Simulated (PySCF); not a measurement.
Run report: C₅H₁₀O, geometry relaxation

C₅H₁₀O, computed with PBE0-D3(BJ)/def2-SVP geometry optimisation from a GFN2-xTB Hessian, gas phase (PySCF 2.14.0).

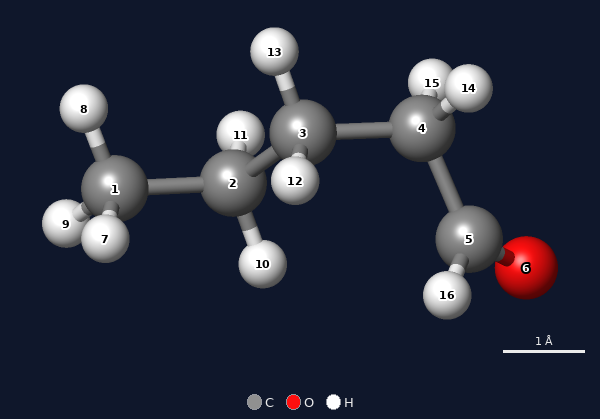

Fig. 1: The input geometry (ball-and-stick view, seen at a tilt; atoms are numbered from 1 in the order of the input). Bond lengths as drawn: C–C 1.50 to 1.53 Å, C–H 1.09 to 1.11 Å and C–O 1.20 Å.

### Input
```
{"job": {"kind": "geom", "xc": "PBE0", "basis": "def2-SVP", "d3": "d3bj", "grid": 1, "maxiter": 40}, "charge": 0, "multiplicity": 1}
C      2.133589     0.390249    -0.742034
C      0.610362     0.409489    -0.735456
C      0.043539    -0.192972     0.548808
C     -1.484963    -0.159664     0.558994
C     -2.010052     1.244797     0.580141
O     -2.914769     1.664284    -0.084005
H      2.526966     0.974244     0.087151
H      2.502818    -0.628716    -0.647873
H      2.516988     0.809849    -1.668591
H      0.256521     1.438208    -0.837280
H      0.235181    -0.153150    -1.592949
H      0.424183     0.362699     1.409313
H      0.381739    -1.226814     0.644384
H     -1.853172    -0.646618     1.467299
H     -1.894695    -0.688957    -0.302871
H     -1.481835     1.899880     1.303556
```

The first line tells a small driver script what to run in PySCF; the rest is the geometry in Å.

Hardware: 1 CPU thread, shared host.

Launched with:
```bash
OMP_NUM_THREADS=1 python <driver script> task.json out
```

### What the program printed
```
step      E/eV     max force
  0     -7381.30225   0.9143
  1     -7381.34476   0.1923
  2     -7381.34565   0.0529
  3     -7381.34566   0.0988
  4     -7381.34572   0.0455
  5     -7381.34564   0.0117
```

### Trajectory as extended XYZ (Å, eV, eV/Å), 6 frames, from step=0 to step=5
```
16
Properties=species:S:1:pos:R:3:forces:R:3 step=0 energy=-7381.30225
C     2.1336    0.3902   -0.7420   -0.6760   0.0970  -0.1350
C     0.6104    0.4095   -0.7355    0.5680  -0.3180   0.6420
C     0.0435   -0.1930    0.5488   -0.5190   0.2400  -0.6550
C    -1.4850   -0.1597    0.5590    0.4550   0.1540  -0.0030
C    -2.0101    1.2448    0.5801   -0.0930  -0.3520  -0.1010
O    -2.9148    1.6643   -0.0840   -0.2070   0.1160  -0.1810
H     2.5270    0.9742    0.0872    0.2410   0.2290   0.3400
H     2.5028   -0.6287   -0.6479    0.2250  -0.4120   0.0400
H     2.5170    0.8098   -1.6686    0.2680   0.1620  -0.3610
H     0.2565    1.4382   -0.8373   -0.1630   0.3380  -0.1420
H     0.2352   -0.1532   -1.5929   -0.2170  -0.1120  -0.3090
H     0.4242    0.3627    1.4093    0.1930   0.1180   0.3450
H     0.3817   -1.2268    0.6444    0.1470  -0.2940   0.1370
H    -1.8532   -0.6466    1.4673   -0.1820  -0.1800   0.2930
H    -1.8947   -0.6890   -0.3029   -0.2380  -0.1310  -0.2230
H    -1.4818    1.8999    1.3036    0.1980   0.3460   0.3130
16
Properties=species:S:1:pos:R:3:forces:R:3 step=1 energy=-7381.34476
C     2.1513    0.3769   -0.7570    0.1160  -0.0130   0.0410
C     0.6351    0.4088   -0.7340   -0.1420   0.0600  -0.1150
C     0.0351   -0.1727    0.5385    0.1130  -0.0660   0.1070
C    -1.4888   -0.1548    0.5601   -0.0740  -0.0510  -0.0110
C    -2.0498    1.2385    0.6005    0.0090   0.1320   0.0310
O    -2.9352    1.6542   -0.0973    0.0440  -0.0350   0.0300
H     2.5771    0.9554    0.0807   -0.0170  -0.0250  -0.0340
H     2.5315   -0.6549   -0.6691   -0.0120   0.0350  -0.0020
H     2.5544    0.8003   -1.6901   -0.0230  -0.0100   0.0220
H     0.2845    1.4511   -0.8627    0.0160  -0.0650   0.0040
H     0.2332   -0.1448   -1.6034    0.0300   0.0390   0.0470
H     0.4201    0.3858    1.4142   -0.0220  -0.0380  -0.0410
H     0.3875   -1.2117    0.6708   -0.0270   0.0680  -0.0010
H    -1.8537   -0.6648    1.4729    0.0260   0.0220  -0.0380
H    -1.9248   -0.6784   -0.3068    0.0150   0.0240   0.0340
H    -1.5652    1.9079    1.3711   -0.0540  -0.0800  -0.0740
16
Properties=species:S:1:pos:R:3:forces:R:3 step=2 energy=-7381.34565
C     2.1483    0.3830   -0.7550    0.0100  -0.0040   0.0000
C     0.6294    0.4081   -0.7329   -0.0020   0.0000  -0.0080
C     0.0363   -0.1825    0.5399    0.0010   0.0100   0.0100
C    -1.4892   -0.1565    0.5652   -0.0070  -0.0020  -0.0050
C    -2.0398    1.2422    0.5924   -0.0300   0.0100  -0.0220
O    -2.9168    1.6580   -0.1156    0.0420  -0.0140   0.0290
H     2.5704    0.9602    0.0836   -0.0010  -0.0020  -0.0030
H     2.5322   -0.6468   -0.6711   -0.0020   0.0080   0.0000
H     2.5467    0.8113   -1.6870   -0.0010  -0.0020   0.0060
H     0.2743    1.4473   -0.8560    0.0010  -0.0030  -0.0010
H     0.2317   -0.1428   -1.6033    0.0010   0.0040   0.0030
H     0.4259    0.3674    1.4168   -0.0030  -0.0050  -0.0070
H     0.3828   -1.2220    0.6629    0.0020  -0.0040   0.0030
H    -1.8523   -0.6552    1.4830    0.0000   0.0000  -0.0010
H    -1.9299   -0.6840   -0.2954    0.0040   0.0050   0.0040
H    -1.5576    1.9091    1.3609   -0.0140   0.0000  -0.0090
16
Properties=species:S:1:pos:R:3:forces:R:3 step=3 energy=-7381.34566
C     2.1485    0.3790   -0.7585   -0.0110   0.0060   0.0040
C     0.6293    0.4123   -0.7308    0.0160  -0.0090   0.0050
C     0.0378   -0.1781    0.5432   -0.0110   0.0020  -0.0110
C    -1.4883   -0.1575    0.5670    0.0060   0.0160   0.0080
C    -2.0427    1.2398    0.5914   -0.0520   0.0260  -0.0340
O    -2.9057    1.6574   -0.1335    0.0740  -0.0260   0.0600
H     2.5767    0.9508    0.0807   -0.0010  -0.0010  -0.0020
H     2.5272   -0.6528   -0.6804    0.0000  -0.0010   0.0010
H     2.5452    0.8091   -1.6903    0.0030   0.0010  -0.0010
H     0.2792    1.4531   -0.8506   -0.0020   0.0050  -0.0010
H     0.2257   -0.1349   -1.6007    0.0000   0.0000   0.0000
H     0.4251    0.3738    1.4192    0.0030   0.0040   0.0050
H     0.3872   -1.2165    0.6679    0.0010  -0.0030   0.0010
H    -1.8501   -0.6569    1.4846   -0.0030  -0.0020   0.0030
H    -1.9249   -0.6862   -0.2944   -0.0010  -0.0030  -0.0070
H    -1.5781    1.9042    1.3740   -0.0230  -0.0140  -0.0310
16
Properties=species:S:1:pos:R:3:forces:R:3 step=4 energy=-7381.34572
C     2.1497    0.3758   -0.7600   -0.0190   0.0090   0.0030
C     0.6305    0.4151   -0.7298    0.0150  -0.0080   0.0130
C     0.0387   -0.1745    0.5446   -0.0100  -0.0090  -0.0190
C    -1.4876   -0.1572    0.5672    0.0130   0.0120   0.0090
C    -2.0467    1.2380    0.5914    0.0260  -0.0150   0.0230
O    -2.9089    1.6530   -0.1336   -0.0300   0.0120  -0.0320
H     2.5816    0.9429    0.0803    0.0000   0.0010   0.0010
H     2.5242   -0.6576   -0.6862    0.0020  -0.0070   0.0030
H     2.5465    0.8074   -1.6908    0.0040   0.0030  -0.0050
H     0.2843    1.4574   -0.8480   -0.0020   0.0060   0.0000
H     0.2234   -0.1293   -1.5997    0.0010  -0.0040  -0.0030
H     0.4246    0.3785    1.4202    0.0050   0.0090   0.0110
H     0.3896   -1.2124    0.6706   -0.0010   0.0020  -0.0010
H    -1.8490   -0.6583    1.4841   -0.0020  -0.0010   0.0020
H    -1.9214   -0.6863   -0.2951   -0.0050  -0.0080  -0.0090
H    -1.5871    1.9044    1.3734    0.0040  -0.0020   0.0030
16
Properties=species:S:1:pos:R:3:forces:R:3 step=5 energy=-7381.34564
C     2.1479    0.3786   -0.7597   -0.0020  -0.0020  -0.0020
C     0.6292    0.4134   -0.7300   -0.0010   0.0040   0.0040
C     0.0382   -0.1774    0.5440    0.0020   0.0010  -0.0010
C    -1.4879   -0.1577    0.5693   -0.0010  -0.0020  -0.0040
C    -2.0430    1.2389    0.5904   -0.0080   0.0060  -0.0060
O    -2.8967    1.6581   -0.1432    0.0080  -0.0060   0.0050
H     2.5781    0.9472    0.0802    0.0010   0.0030   0.0050
H     2.5252   -0.6540   -0.6850    0.0020  -0.0010   0.0020
H     2.5442    0.8105   -1.6908    0.0000   0.0010  -0.0010
H     0.2800    1.4549   -0.8484    0.0000  -0.0010   0.0000
H     0.2237   -0.1319   -1.6001    0.0000  -0.0030  -0.0020
H     0.4265    0.3739    1.4202    0.0000   0.0020   0.0010
H     0.3876   -1.2160    0.6681    0.0000   0.0000   0.0000
H    -1.8488   -0.6562    1.4878    0.0000   0.0000   0.0000
H    -1.9238   -0.6878   -0.2919    0.0010  -0.0010   0.0000
H    -1.5880    1.9024    1.3776   -0.0020   0.0000  -0.0010
```

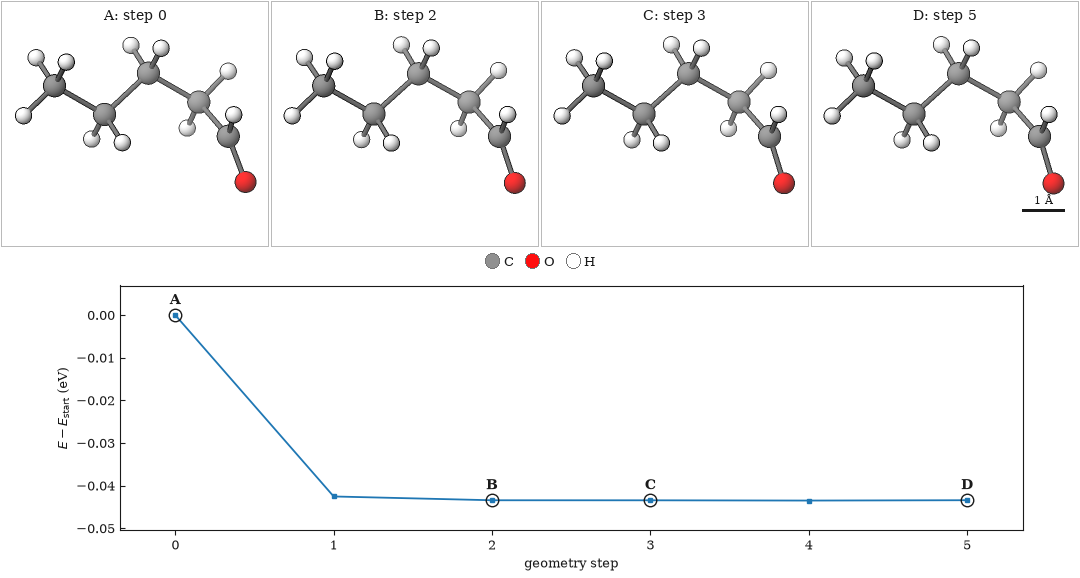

Fig. 2: Frames of the relaxation (ball-and-stick view, seen at a tilt) above the curves, on which the letters mark them (steps are counted from 0).

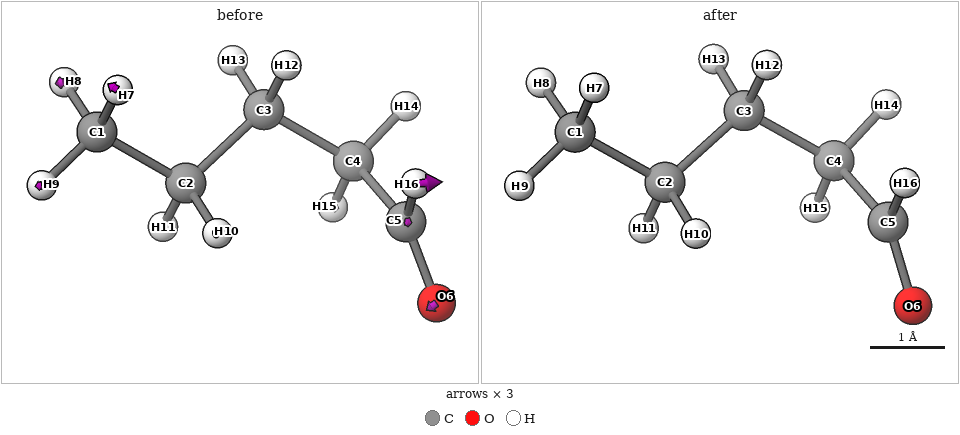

Fig. 3: Before (left) and after (right) the relaxation, at one scale (ball-and-stick view, seen at a tilt). The pink arrows give the displacements, magnified 3 times. Over 5 geometry steps the energy falls by 0.043 eV. The largest force component goes from 0.68 to 0.008 eV/Å. H16 moves most after the best rigid fit: 0.13 Å. By element the largest moves are H 0.13 Å, O 0.06 Å, C 0.04 Å. Distances before and after: C5–H16 1.110 → 1.126 Å, C1–H7 1.088 → 1.102 Å, C3–H12 1.093 → 1.106 Å, C2–C3 1.528 → 1.524 Å. Among the angles that change: H10–C2–H11 107.5° → 105.4°, H12–C3–H13 107.7° → 105.6°. (Atoms are counted from 1 in the order of the input.)

### Summary

```tsv
quantity	value
outcome	converged
total energy	−271.259451 hartree
wall time	63 s
peak memory	0.51 GiB
```
